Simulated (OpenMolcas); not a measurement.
## CH$_{6}$ClNSi: single-point calculation (part 1 of 2)

The run: single-point calculation of CH$_{6}$ClNSi, SMILES C[SiH](N)Cl. Method and program: CASSCF/6-31G* (OpenMolcas 26.06).

A bond length was changed on purpose from its optimised value.

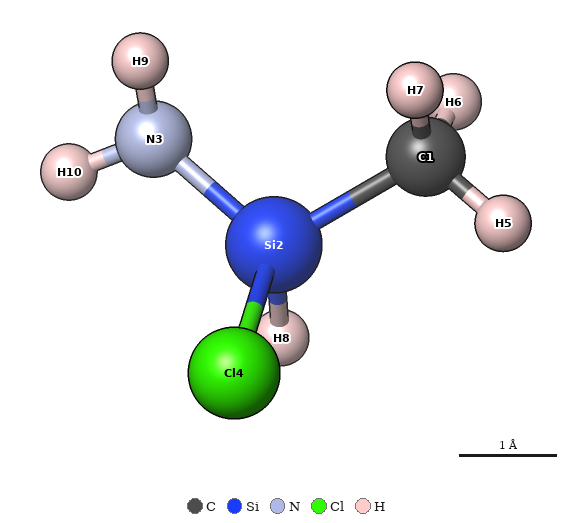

**Figure 1.** The structure (ball-and-stick view, seen at a tilt; atoms are numbered from 1 in the order of the input).

Summary:

- outcome: converged
- total energy: −844.304803 hartree
- CASSCF energy: −844.304803 hartree
- basis functions: 76
- hardware: 1 thread of Intel Xeon @ 2.50GHz (Skylake/Cascade Lake), 176 GiB of memory available, shared host
- wall time: 22 s
- peak memory: 0.43 GiB

Notes:

Further notes kept with the run: an active orbital turned away from the chosen space.

The input:
```
&GATEWAY
  BASLIB=$CurrDir
  COORD=struct.xyz
  BASIS=6-31Gs
  GROUP=NoSym

&SEWARD

&RASSCF
  FILEORB=$CurrDir/step1.ScfOrb
  SPIN=1
  NACTEL=4 0 0
  INACTIVE=23
  RAS2=4
  ORBLISTING=Nothing
  ORBAPPEAR=Compact
```

File struct.xyz:
```
10

C     -1.021887     1.073549    -0.155457
Si    -0.153187    -0.524351     0.200743
N      1.103213    -0.265951     1.324943
Cl     0.594900    -1.392500    -1.900800
H     -1.817587     0.922749    -0.887457
H     -1.457087     1.482949     0.759143
H     -0.324487     1.807549    -0.567257
H     -1.034087    -1.576251     0.756743
H      1.749913     0.495849     1.191743
H      1.565113    -1.055451     1.747943
```

Command:
```bash
export MOLCAS_MEM=1860
pymolcas step2.inp > step2.log
```

Output:
```
--- Start Module: gateway ---

                                              &GATEWAY

                       available to each process: 1.9 GB of memory, 1 thread

 Basis Set     1 Label: C.6-31GS
 Basis set is read from library:.
 basistype.tbl is not found

 Basis Set     2 Label: SI.6-31GS
 Basis set is read from library:.
 basistype.tbl is not found

 Basis Set     3 Label: N.6-31GS
 Basis set is read from library:.
 basistype.tbl is not found

 Basis Set     4 Label: CL.6-31GS
 Basis set is read from library:.
 basistype.tbl is not found

 Basis Set     5 Label: H.6-31GS
 Basis set is read from library:.
 basistype.tbl is not found

++    Symmetry information:
      ---------------------

                    Character Table for C1

                             E
                    a        1  x, y, xy, Rz, z, xz, Ry, yz, Rx, I
--

++    Basis set information:
      ----------------------

      Basis set label: C.6-31GS.........

      Electronic valence basis set:
      ------------------
      Associated Effective Charge   6.000000 au
      Associated Actual Charge      6.000000 au
      Nuclear Model: Point charge

      Shell  nPrim  nBasis  Cartesian Spherical Contaminant
         s      10       3        X
         p       4       2        X
         d       1       1                 X

      Basis set label: SI.6-31GS.........

      Electronic valence basis set:
      ------------------
      Associated Effective Charge  14.000000 au
      Associated Actual Charge     14.000000 au
      Nuclear Model: Point charge

      Shell  nPrim  nBasis  Cartesian Spherical Contaminant
         s      16       4        X
         p      10       3        X
         d       1       1                 X

      Basis set label: N.6-31GS.........

      Electronic valence basis set:
      ------------------
      Associated Effective Charge   7.000000 au
      Associated Actual Charge      7.000000 au
      Nuclear Model: Point charge

      Shell  nPrim  nBasis  Cartesian Spherical Contaminant
         s      10       3        X
         p       4       2        X
         d       1       1                 X

      Basis set label: CL.6-31GS.........

      Electronic valence basis set:
      ------------------
      Associated Effective Charge  17.000000 au
      Associated Actual Charge     17.000000 au
      Nuclear Model: Point charge

      Shell  nPrim  nBasis  Cartesian Spherical Contaminant
         s      16       4        X
         p      10       3        X
         d       1       1                 X

      Basis set label: H.6-31GS.........

      Electronic valence basis set:
      ------------------
      Associated Effective Charge   1.000000 au
      Associated Actual Charge      1.000000 au
      Nuclear Model: Point charge

      Shell  nPrim  nBasis  Cartesian Spherical Contaminant
         s       4       2        X
--

++    Molecular structure info:
      -------------------------

                    ************************************************
                    **** Cartesian Coordinates / bohr, angstrom ****
                    ************************************************

     Center  Label                x              y              z                     x              y              z
        1      C1              -1.931087       2.028714      -0.293771             -1.021887       1.073549      -0.155457
        2      SI2             -0.289481      -0.990880       0.379349             -0.153187      -0.524351       0.200743
        3      N3               2.084770      -0.502575       2.503779              1.103213      -0.265951       1.324943
        4      CL4              1.124198      -2.631444      -3.591991              0.594900      -1.392500      -1.900800
        5      H5              -3.434742       1.743743      -1.677051             -1.817587       0.922749      -0.887457
        6      H6              -2.753495       2.802367       1.434572             -1.457087       1.482949       0.759143
        7      H7              -0.613192       3.415773      -1.071960             -0.324487       1.807549      -0.567257
        8      H8              -1.954141      -2.978683       1.430037             -1.034087      -1.576251       0.756743
        9      H9               3.306856       0.937019       2.252068              1.749913       0.495849       1.191743
       10      H10              2.957635      -1.994513       3.303134              1.565113      -1.055451       1.747943

                    ***************************************
                    *    InterNuclear Distances / bohr    *
                    ***************************************

               1 C1            2 SI2           3 N3            4 CL4           5 H5            6 H6
    1 C1       0.000000
    2 SI2      3.502271        0.000000
    3 N3       5.510065        3.223153        0.000000
    4 CL4      6.475345        4.523437        6.527879        0.000000
    5 H5       2.062922        4.647537        7.279443        6.602514        0.000000
    6 H6       2.064478        4.644737        5.956061        8.356384        3.356632        0.000000
    7 H7       2.065516        4.650771        5.951332        6.777751        3.335111        3.352592
    8 H8       5.295853        2.797570        4.857658        5.900637        5.843584        5.836054
    9 H9       5.925297        4.489712        1.905067        7.186860        7.844611        6.393410
   10 H10      7.281736        4.483253        1.904400        7.163094        8.924084        7.688862

               7 H7            8 H8            9 H9           10 H10
    7 H7       0.000000
    8 H8       6.996227        0.000000
    9 H9       5.706151        6.609580        0.000000
   10 H10      7.820706        5.348142        3.133780        0.000000

                    *******************************************
                    *    InterNuclear Distances / angstrom    *
                    *******************************************

               1 C1            2 SI2           3 N3            4 CL4           5 H5            6 H6
    1 C1       0.000000
    2 SI2      1.853322        0.000000
    3 N3       2.915801        1.705619        0.000000
    4 CL4      3.426605        2.393700        3.454405        0.000000
    5 H5       1.091652        2.459371        3.852116        3.493900        0.000000
    6 H6       1.092475        2.457889        3.151812        4.422008        1.776253        0.000000
    7 H7       1.093024        2.461082        3.149310        3.586631        1.764864        1.774115
    8 H8       2.802445        1.480410        2.570562        3.122483        3.092292        3.088307
    9 H9       3.135532        2.375853        1.008118        3.803122        4.151189        3.383247
   10 H10      3.853329        2.372435        1.007765        3.790546        4.722422        4.068770

               7 H7            8 H8            9 H9           10 H10
    7 H7       0.000000
    8 H8       3.702244        0.000000
    9 H9       3.019565        3.497639        0.000000
   10 H10      4.138539        2.830115        1.658325        0.000000

                    **************************************
                    *    Valence Bond Angles / degree    *
                    **************************************
                          Atom centers                 Phi
                      5 H5       1 C1       6 H6       108.83
                      5 H5       1 C1       7 H7       107.77
                      6 H6       1 C1       7 H7       108.54
                      9 H9       3 N3      10 H10      110.70
--

            Nuclear Potential Energy            210.28881830 au

--- Stop Module: gateway /rc=_RC_ALL_IS_WELL_ ---

--- Start Module: seward ---

                                              &SEWARD

                       available to each process: 1.9 GB of memory, 1 thread

               SEWARD will generate:
                  Multipole Moment integrals up to order  2
                  Kinetic Energy integrals
                  Nuclear Attraction integrals (point charge)
                  One-Electron Hamiltonian integrals
                  Velocity integrals
                  Orbital angular momentum around (  0.3655  -1.0366  -0.8184 )
                  Velocity quadrupole around (  0.3655  -1.0366  -0.8184 )
                  Two-Electron Repulsion integrals

                   Integrals are discarded if absolute value <: 1.00E-14
                   Integral cutoff threshold is set to       <: 1.00E-16

            Nuclear Potential Energy            210.28881830 au

      Basis set specifications :
      Symmetry species         a
      Basis functions           76

--- Stop Module: seward /rc=_RC_ALL_IS_WELL_ ---
--- Module seward spent 3 seconds ---

--- Start Module: rasscf ---

                                              &RASSCF

                       available to each process: 1.9 GB of memory, 1 thread

      Header of the ONEINT file:
      --------------------------

      OrdInt status: non-squared

      Cartesian coordinates in angstrom:
      -----------------------------------------------------
      No.  Label        X            Y            Z
      -----------------------------------------------------
       1   C1        -1.02188700   1.07354900  -0.15545700
       2   SI2       -0.15318700  -0.52435100   0.20074300
       3   N3         1.10321300  -0.26595100   1.32494300
       4   CL4        0.59490000  -1.39250000  -1.90080000
       5   H5        -1.81758700   0.92274900  -0.88745700
       6   H6        -1.45708700   1.48294900   0.75914300
       7   H7        -0.32448700   1.80754900  -0.56725700
       8   H8        -1.03408700  -1.57625100   0.75674300
       9   H9         1.74991300   0.49584900   1.19174300
      10   H10        1.56511300  -1.05545100   1.74794300
      -----------------------------------------------------
      Nuclear repulsion energy =  210.28881830

++    Wave function specifications:
      -----------------------------

      Number of closed shell electrons          46
      Number of electrons in active shells       4
      Max number of holes in RAS1 space          0
      Max nr of electrons in RAS3 space          0
      Number of inactive orbitals               23
      Number of active orbitals                  4
      Number of secondary orbitals              49
      Spin quantum number                      0.0
      State symmetry                             1
--

++    Orbital specifications:
      -----------------------

      Symmetry species                           1
                                                 a
      Frozen orbitals                            0
      Inactive orbitals                         23
      Active orbitals                            4
      RAS1 orbitals                              0
      RAS2 orbitals                              4
      RAS3 orbitals                              0
      Secondary orbitals                        49
      Deleted orbitals                           0
      Number of basis functions                 76
--

++    CI expansion specifications:
      ----------------------------

      Number of CSFs                            20
      Number of spin combinations               21
      Number of determinants                    36
      Number of root(s) required                 1
      Root chosen for geometry opt.              1
      CI root used                               1

      highest root included in the CI            1
      max. size of the explicit Hamiltonian     20
--

++    Optimization specifications:
      ----------------------------
```
